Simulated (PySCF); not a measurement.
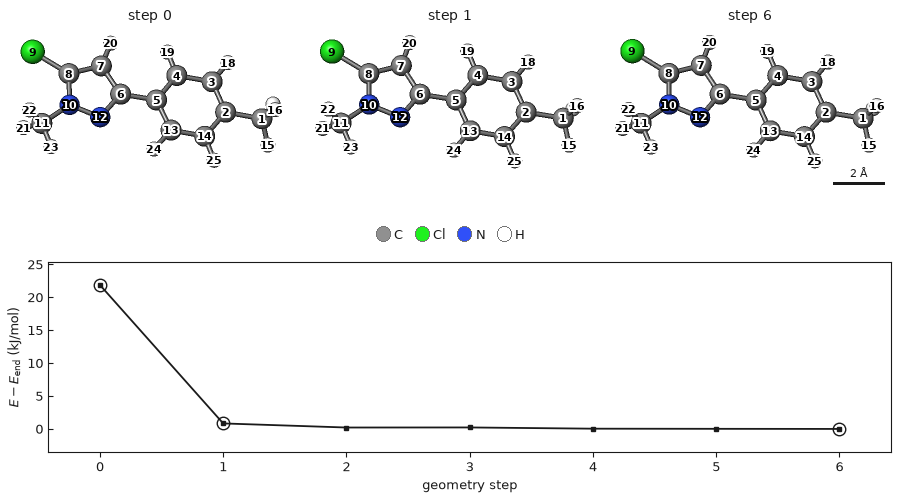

Frames of a relaxation of C11H11ClN2, marked on the history of the run. Style: ball-and-stick. Shown at a tilt.

The start comes from GFN2-xTB. Its atoms were then displaced at random by about 0.01 Å.

Method: PySCF, PBE0-D3(BJ)/def2-SVP geometry optimisation, gas phase. 

What happens along the run?

Answer. Over 6 geometry steps the energy falls by 21.9 kJ/mol. The largest move after the best rigid fit is that of an H atom, 0.21 Å. Largest moves by element: H 0.21 Å, C 0.05 Å, Cl 0.05 Å, N 0.02 Å. Some distances before and after: C–C 1.435 → 1.390 Å, C–H 1.056 → 1.092 Å, C–H 1.073 → 1.100 Å, C–C 1.475 → 1.501 Å. Among the angles between lasting bonds that change: C–C–H 123.1° → 119.9°, C–C–H 126.7° → 129.6°, H–C–H 107.1° → 109.7°. From step 0 to 1: an H atom moves most (0.23 Å), energy −21.0 kJ/mol. From step 1 to 6: the Cl atom moves most (0.04 Å), energy −0.84 kJ/mol.

```
step  E − E(0), kJ/mol
   0              0.00
   1            -21.04
   2            -21.67
   3            -21.66
   4            -21.84
   5            -21.86
   6            -21.88
```

Time and hardware: the PBE0-D3(BJ)/def2-SVP geometry optimisation behind this (25 atoms in its input) took 6.2 min (wall time) on one thread of Arm Neoverse V1, with a peak memory of 1.6 GiB. The host was shared with other jobs, which can slow a run.
